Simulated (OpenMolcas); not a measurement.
# RI-MP2/ANO-S-VDZ (RICD fitting) run of C3H4Be (BeMe(CCH))

We compute a geometry optimisation of C3H4Be (BeMe(CCH)). 

The calculation is run with OpenMolcas 26.06.

3 further runs of the same task are left out: 3 set aside as unsound or not needed.

### Step 1. The molecule

C3H4Be has 8 atoms, charge 0, and is taken as a singlet. As SMILES, `C#[C][Be][CH3]`. All atoms were displaced at random from a relaxed shape. The run starts from this shape.

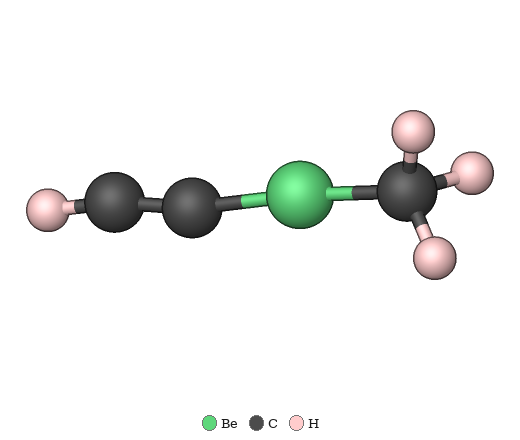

The structure, seen from a chosen angle (beryllium green, carbon dark grey, hydrogen pink).

### Step 2. A geometry optimisation at RI-MP2/ANO-S-VDZ (RICD fitting)

File coord.xyz:

```xyz
8

Be     0.019900    -0.032553     0.032832
C     -0.013563    -0.006558     1.708382
H     -0.859863     0.502143     2.245978
H      0.898960     0.364668     2.162084
H     -0.037750    -1.002840     2.209945
C     -0.054003     0.050263    -1.622135
C      0.091711     0.061689    -2.797908
H      0.035712     0.061408    -3.848724
```

File job.input:

```
* C3H4Be RI-MP2

&GATEWAY
  Coord
  coord.xyz
  Basis
  ANO-S-VDZ
  Group
  NoSym
  RICD
  aCD
>>> EXPORT MOLCAS_MAXITER=40
>>> Do While

&SEWARD

&SCF
  PrOrbitals
  1 1

&MBPT2
  Frozen
  3
  Grdt

&SLAPAF
>>> EndDo
```

Launch:

```bash
$ export MOLCAS_MEM=1860
$ pymolcas job.input > job.log
```

What it wrote:

```text
--- Start Module: gateway ---
[...]
--- Stop Module: gateway /rc=_RC_ALL_IS_WELL_ ---
[...]
      Basis functions           44
[...]
       Convergence after  11 Iterations
[...]
::    Total SCF energy                               -130.4807004115
[...]
WARNING!
Default frozen orbitals as non valence orbitals is overwritten by user input.
Default values:   4
[...]
       Reference weight ( Cref**2 )         =        0.88333
::    Total MBPT2 energy                             -130.7530816395
[...]
 *              Molecular gradients               *
 **************************************************
  Irreducible representation: a
 ------------------------------------------------------------------------------------------
                              X                       Y                       Z
 ------------------------------------------------------------------------------------------
  BE1               8.68621037724920E-03   -4.32265037426072E-03    4.36535467797250E-03
  C2                1.39313563261608E-02    1.50115123556756E-02   -2.52241659548154E-02
  H3               -1.34440293159521E-03   -6.24202842686661E-03    1.20485464415061E-02
  H4               -2.12978853062169E-02   -1.93215070832882E-02   -3.07377797444275E-03
  H5                3.98085077677550E-03    1.27776684308678E-02    9.38914197339979E-03
  C6                7.37847553875226E-03    4.02040137356599E-03   -1.53378794305526E-01
  C7               -6.86037594522526E-03   -1.33321805160762E-03    1.33032182820859E-01
  H8               -4.47422883589838E-03   -5.90178224086423E-04    2.28415123210506E-02
[...]
WARNING!
Default frozen orbitals as non valence orbitals is overwritten by user input.
Default values:   4
[...]
WARNING!
Default frozen orbitals as non valence orbitals is overwritten by user input.
Default values:   4
[...]
WARNING!
Default frozen orbitals as non valence orbitals is overwritten by user input.
Default values:   4
[...]
WARNING!
Default frozen orbitals as non valence orbitals is overwritten by user input.
Default values:   4
[...]
--- Start Module: slapaf ---
[...]
 Geometry is converged in  10 iterations to a Minimum Structure
*****************************************************************************************************************
*****************************************************************************************************************
++ Geometry section
********************************************************************************
  Geometrical information of the final structure
********************************************************************************
  NOTE: on convergence the final predicted structure will be printed here.
  This is not identical to the structure printed in the head of the output.
 *********************************************************
[...]
--- Stop Module: slapaf /rc=_RC_INVOKED_OTHER_MODULE_ ---
--- Start Module: last_energy ---
[...]
       Convergence after   5 Iterations
[...]
::    Total SCF energy                               -130.4846136449
[...]
      Total spin, S                                     0.0000000000
[...]
      Total electronic charge=   26.000000
      Total            charge=   -0.000000
[...]
WARNING!
Default frozen orbitals as non valence orbitals is overwritten by user input.
Default values:   4
[...]
       Reference weight ( Cref**2 )         =        0.87225
::    Total MBPT2 energy                             -130.7714308000
[...]
      Dipole Moment (debye):
      Origin of the operator (angstrom)=    0.0135    0.0102   -0.5784
                   X=  7.5948E-04               Y=  5.7948E-03               Z= -2.9888E-01           Total=  2.9893E-01
      Quadrupole Moment (debye*angstrom):
[...]
--- Stop Module: last_energy /rc=_RC_ALL_IS_WELL_ ---
[...]
```

Wall time 30 s (1 thread of Arm Neoverse V1, shared host).

Step by step:

| step | energy from the first frame kept (eV) | largest force (eV/Å) |
| --- | --- | --- |
| 0 | 0.0000 | 7.8989 |
| 1 | -0.4655 | 0.6336 |
| 2 | -0.4870 | 0.2842 |
| 3 | -0.4936 | 0.2811 |
| 4 | -0.4975 | 0.1405 |
| 5 | -0.4990 | 0.0744 |
| 6 | -0.4993 | 0.0288 |
| 7 | -0.4993 | 0.0062 |
| 8 | -0.4993 | 0.0019 |
| 9 | -0.4993 | 0.0023 |

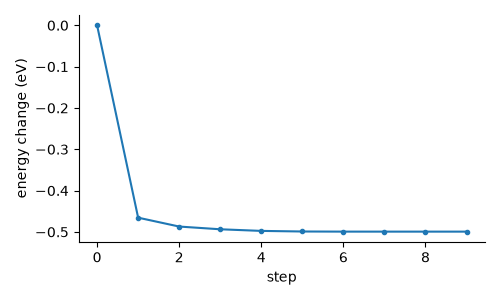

Energy along the run.

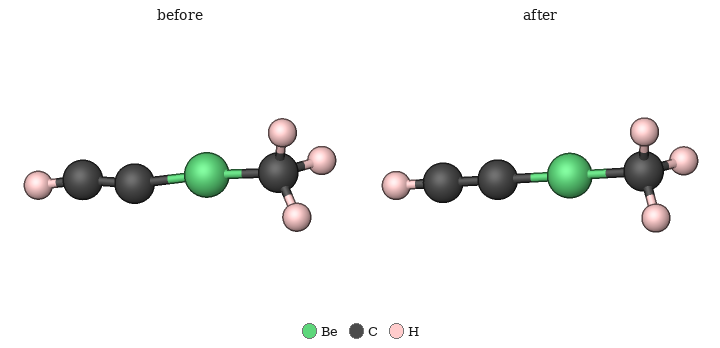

Before and after, at one scale.

After the run. Bond lengths: Be1–C2 1.708 Å, Be1–C6 1.663 Å, C6–C7 1.262 Å, C2–H3 1.117 Å, C2–H4 1.117 Å, C2–H5 1.117 Å, C7–H8 1.082 Å. Angles: C2–Be1–C6 180.0°, Be1–C6–C7 180.0°, Be1–C2–H3 111.5°, Be1–C2–H4 111.5°, Be1–C2–H5 111.5°, C6–C7–H8 180.0°, H3–C2–H4 107.3°, H3–C2–H5 107.3°, H4–C2–H5 107.3°.

### Step 3. What came out

At RI-MP2/ANO-S-VDZ (RICD fitting), 3 core orbitals frozen:

```
                                   quantity          value
                    total energy at the end  -130.77143 Eh
         dipole moment (mean-field density)         0.28 D
        HOMO energy (Hartree–Fock orbitals)      -10.74 eV
        LUMO energy (Hartree–Fock orbitals)        2.23 eV
      HOMO–LUMO gap (Hartree–Fock orbitals)       12.97 eV
correlation energy (3 core orbitals frozen)     -286.8 mEh
```

**Reading.** At the final geometry: Bond lengths: Be1–C2 1.708 Å, Be1–C6 1.663 Å, C6–C7 1.262 Å, C2–H3 1.117 Å, C2–H4 1.117 Å, C2–H5 1.117 Å, C7–H8 1.082 Å. Angles: C2–Be1–C6 180.0°, Be1–C6–C7 180.0°, Be1–C2–H3 111.5°, Be1–C2–H4 111.5°, Be1–C2–H5 111.5°, C6–C7–H8 180.0°, H3–C2–H4 107.3°, H3–C2–H5 107.3°, H4–C2–H5 107.3°. The optimisation took 9 steps and changed the energy by -0.499 eV. Mulliken charges of the mean-field density run from -0.71 on C2 to +0.60 on Be1; they depend strongly on the basis.
